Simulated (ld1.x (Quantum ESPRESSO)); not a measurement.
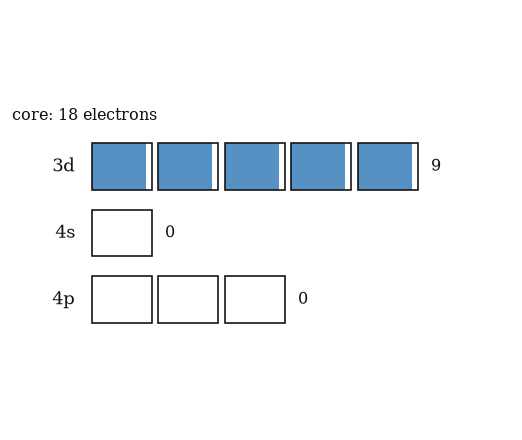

*The valence shells of the reference configuration: a box for each of the 2l + 1 orbitals, shaded by the share of the shell that is filled, with the electron count at the right. The shells are those of the unaltered input.*

## Run report: Cu, pseudopotential generation

System: copper (Cu, Z = 29), core [Ar], reference valence 3d9 4s0 4p0 (an ion of charge +2), valence charge 11. (This line and the method describe the unaltered input from which the odd one was made.)
Method: TM potential, BLYP, fully relativistic, made with ld1.x (Quantum ESPRESSO) 7.5.

## The input
```
 &input
   title='Cu', zed=29., rel=2, dft='BLYP', iswitch=3,
   config='[Ar] 3d9 4s0 4p0', rel_dist='average',
   nld=5, rlderiv=2.30, eminld=-4.0, emaxld=5.0, deld=0.02
 /
 &inputp
   pseudotype=2, tm=.true., lloc=0,
   nlcc=.false.,
   file_pseudopw='Cu.UPF', file_wfcaegen='ae.wfc', file_wfcncgen='nc.wfc', file_beta='beta', file_chi='chi'
 /
2
4P  2  1   0.00   0.00  2.10  2.10  0.0
3D  3  2   9.00   0.00  0.90  0.90  0.0
4S  1  0   0.00   0.00  1.60  1.60  0.0
 &test
   configts(1)='3d9 4s0 4p0'
 /
```

Launched with:
```bash
ld1.x < Cu.in > Cu.out
```

## Log
```
     Program LD1 v.7.5

 %%%%%%%%%%%%%%%%%%%%%%%%%%%%%%%%%%%%%%%%%%%%%%%%%%%%%%%%%%%%%%%%%%%%%%%%%%%%%%
     Error in routine ld1_setup (4):
     mismatch between lloc and l of spin-orbit split wfc chosen for local potential
 %%%%%%%%%%%%%%%%%%%%%%%%%%%%%%%%%%%%%%%%%%%%%%%%%%%%%%%%%%%%%%%%%%%%%%%%%%%%%%

     stopping ...
```

## Outcome

```
quantity                      value
 outcome     refused by the program
hardware  1 CPU thread, shared host
```

## Diagnosis

One thing in this input was made wrong on purpose: count of waves off by -1. The generator stopped with the message “ld1_setup: mismatch between lloc and l of spin-orbit split wfc chosen for local potential”.

The run behind this lasted 0.6 s of wall time on one thread (processor not recorded).
